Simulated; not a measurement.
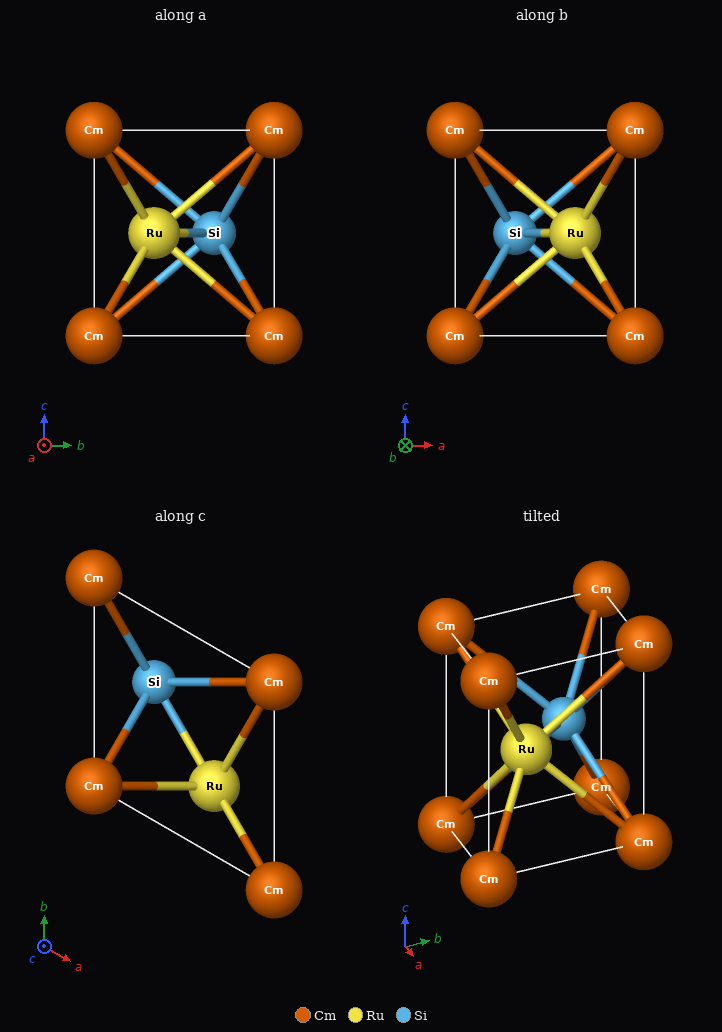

Figure: ball-and-stick view along the a axis, along the b axis, along the c axis and slightly off an axis. The parallelepiped is the conventional unit cell.

Lattice parameters: a = 4.0945 Å, b = 4.0945 Å, c = 4.0464 Å, α = 90.000°, β = 90.000°, γ = 120.000°.

**Reconstruct the structure as a CIF with its space group and independent sites.**

```cif
data_structure
_symmetry_space_group_name_H-M 'P -6 m 2'
_symmetry_Int_Tables_number 187
_cell_length_a 4.0945
_cell_length_b 4.0945
_cell_length_c 4.0464
_cell_angle_alpha 90.000
_cell_angle_beta 90.000
_cell_angle_gamma 120.000
_cell_volume 58.75
loop_
_atom_site_label
_atom_site_type_symbol
_atom_site_symmetry_multiplicity
_atom_site_Wyckoff_symbol
_atom_site_fract_x
_atom_site_fract_y
_atom_site_fract_z
_atom_site_occupancy
Cm1 Cm 1 a 0.0000 0.0000 0.0000 1
Ru1 Ru 1 f 0.6667 0.3333 0.5000 1
Si1 Si 1 d 0.3333 0.6667 0.5000 1
```

The initial geometry was a structure type filled with these elements by a generator (whether the compound takes this form wasn't checked). It was relaxed with DFT PBEsol, scalar-relativistic, plane waves, PAW under a constraint or pressure on the cell, so some stress remains.

The PBEsol fixed-volume relaxation behind this (3 atoms in its input) took 8.2 s of wall time on 4 threads (processor not recorded). Launch command: `dft run input.yaml --threads 4 --pin off --max-ram 4096MiB --backend cpu --events-out ev --progress --plain --runs-dir out`. The program was a development build.
